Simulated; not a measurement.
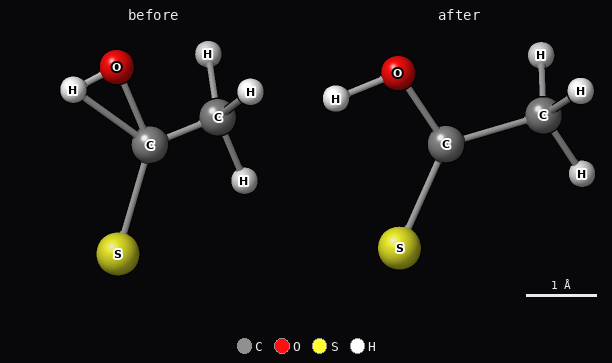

The structure of C$_{2}$H$_{4}$OS before (left) and after (right) a relaxation, at one scale.

The picture is a ball-and-stick view, seen at a tilt.



Computed with an electronic-structure code, RKS PBE-D4/def2-SVP. Settings: force threshold 0.03 eV/Å; at most 250 steps.

Question: What changed between the two?

Answer: Over 8 geometry steps the energy falls by 303.5 kcal/mol. The largest force component goes from 44 to 0.021 eV/Å. An H atom moves most after the best rigid fit: 0.66 Å. Largest moves by element: H 0.66 Å, S 0.39 Å, O 0.37 Å, C 0.30 Å. Near-neighbour distances that change, for instance: C–O 1.773 → 2.354 Å, C–C 1.071 → 1.501 Å, C–S 2.427 → 2.808 Å, C–H 1.490 → 1.866 Å. Bond angles that change, for instance: O–C–S 140.8° → 122.5°, C–C–O 95.5° → 111.4°, C–C–H 95.3° → 111.1°. Cost: 13 s on 2 threads of Arm Neoverse V1 (shared host).
